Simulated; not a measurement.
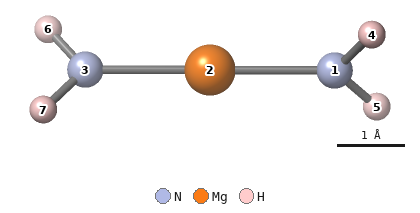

**Figure 1.** The structure as given in the input (ball-and-stick view, seen on its broad side; atoms are numbered from 1 in the order of the input). Sticks mark near contacts. Bond lengths as drawn: H–N 1.01 Å and Mg–N 1.89 Å.

**MgN$_{2}$H$_{4}$: single-point calculation**

The run: single-point calculation of MgN$_{2}$H$_{4}$, SMILES [NH2][Mg][NH2]. Method and program: B3LYP/def2-TZVP, RKS.

The geometry comes from this level: PBE0-D4/def2-TZVP.

### The input
```yaml
crystal:
  periodic: [false, false, false]
  atoms:
    - {symbol: N, position_ang: [-1.567200, -0.033600, -1.042200]}
    - {symbol: Mg, position_ang: [0.008800, -0.009600, -0.006700]}
    - {symbol: "N", position_ang: [1.584700, 0.014200, 1.029100]}
    - {symbol: H, position_ang: [-2.312000, -0.711700, -0.984600]}
    - {symbol: H, position_ang: [-1.824400, 0.629300, -1.757900]}
    - {symbol: H, position_ang: [2.457500, -0.438600, 0.803100]}
    - {symbol: H, position_ang: [1.713700, 0.482100, 1.913500]}
basis:
  gaussian:
    orbitals: def2-TZVP
hamiltonian:
  xc: {name: B3LYP}
accuracy: high
output:
  orbitals: {seedname: orbitals}
```

Machine: 1 thread of Arm Neoverse V1, 24 GiB of memory available, shared host.

Command:
```bash
dft run run.yaml --threads 1 --pin off --max-ram 2610MiB --events-out events.jsonl --progress --plain --runs-dir runs
```

### Output
```
Functional definition: B3LYP
  name "B3LYP"
  parameter a0 = 0.2
  parameter ax = 0.72
  parameter ac = 0.81
  exchange = (1 - a0 - ax)*slater_x + ax*b88_x + a0*exact_x
  correlation = (1 - ac)*vwn_rpa_c + ac*lyp_c
2101 factors; integrals over basis functions are off by at most 3.4e-8 eV
mean field evaluation 1: about -8473.8600 eV, gradient 9.9e1 eV
mean field evaluation 2: about -8412.8852 eV, gradient 1.6e2 eV
mean field evaluation 4: about -8492.7038 eV, gradient 2.3e0 eV
mean field evaluation 8: about -8492.7120 eV, gradient 8.6e-2 eV
mean field evaluation 16: about -8492.7120 eV, gradient 2.8e-6 eV
mean field -8492.71204524 eV, -312.1014110956 hartree, gradient 4.0e-8 eV, S^2 0.000000; 0 other end points of the search recorded, 0 dependent functions left out
reference -8492.71208499 eV, -312.1014125562 hartree; 15, 15 occupied and 103, 103 virtual orbitals, 2101 factors
Total energy: -8492.71208499 eV, -312.1014125562 hartree
```

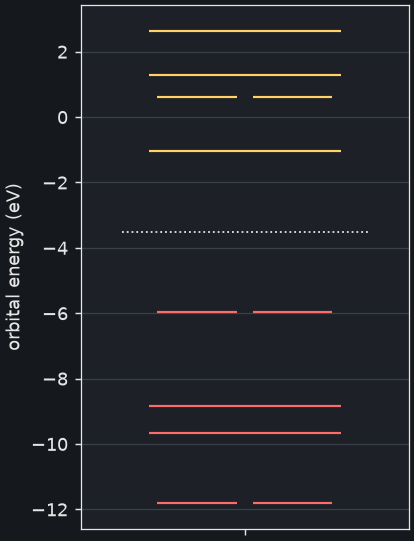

**Figure 2.** Orbital energies near the frontier; the dotted line parts filled from empty levels, and levels within 0.02 eV of each other stand side by side. Highest filled −5.97 eV, lowest empty −1.04 eV, 4.93 eV apart.

### Key numbers

```json
{"quantity": "outcome", "value": "converged"}
{"quantity": "total energy", "value": "−312.101413 hartree"}
{"quantity": "basis functions", "value": "118"}
{"quantity": "SCF solution under orbital rotations", "value": "stable"}
{"quantity": "HOMO", "value": "−5.97 eV"}
{"quantity": "LUMO", "value": "−1.04 eV"}
{"quantity": "wall time", "value": "7.5 s"}
{"quantity": "peak memory", "value": "0.33 GiB"}
```
